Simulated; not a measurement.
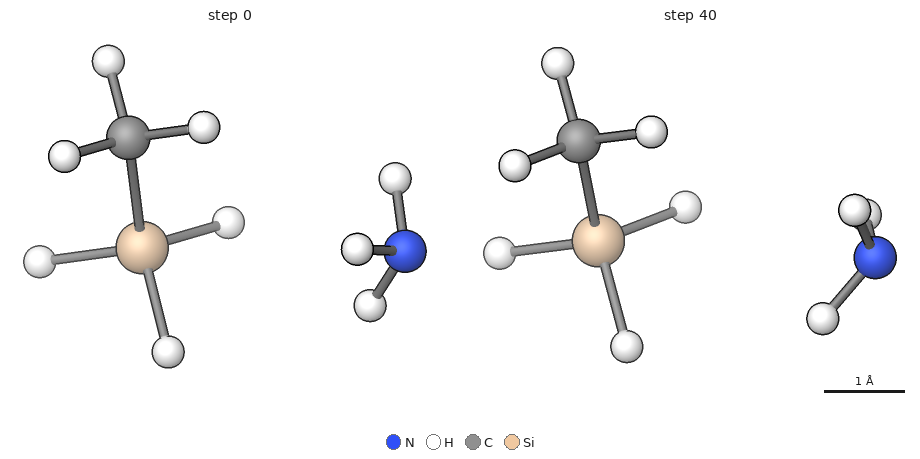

The structure of CH9NSi before (left) and after (right) a relaxation, at one scale.

The picture is a ball-and-stick view, seen from a free direction.

Computed with RKS PBE0-D4/def2-TZVP. Settings: force threshold 0.005 eV/Å; at most 200 steps.

What changed between the two?

Answer. Over 36 accepted moves (40 points after the start) the energy falls by 1.24 kcal/mol. The largest force component goes from 0.82 to 0.0024 eV/Å. The line search rejected the trial steps at points 24, 29, 31, 37 of the run, counted from 0. The forces were under the threshold at step 20 (counted from 0), but the run went on from there. The atom that moves furthest after the best rigid fit is an H atom (0.68 Å). Largest moves by element: H 0.68 Å, N 0.15 Å, C 0.13 Å, Si 0.12 Å. Among the contacts that change: C–Si 1.890 → 1.870 Å, H–Si 1.506 → 1.489 Å, H–N 1.029 → 1.012 Å, C–H 1.108 → 1.092 Å. Bond angles that change, for instance: H–N–H 105.4° → 107.6°.

Limits of the set-up: the start holds two separate molecules, 2.5 Å apart at their closest, whose relative position is a soft coordinate.

Run time: the PBE0-D4/def2-TZVP relaxation behind this (12 atoms in its input) took 61 s of wall time on 4 threads of Intel Xeon Platinum 8259CL. Command: `dft run in.yaml --threads 4 --pin off --events-out ev --progress --plain --max-ram 9574MiB`. The host was shared with other jobs. The program was a development build.
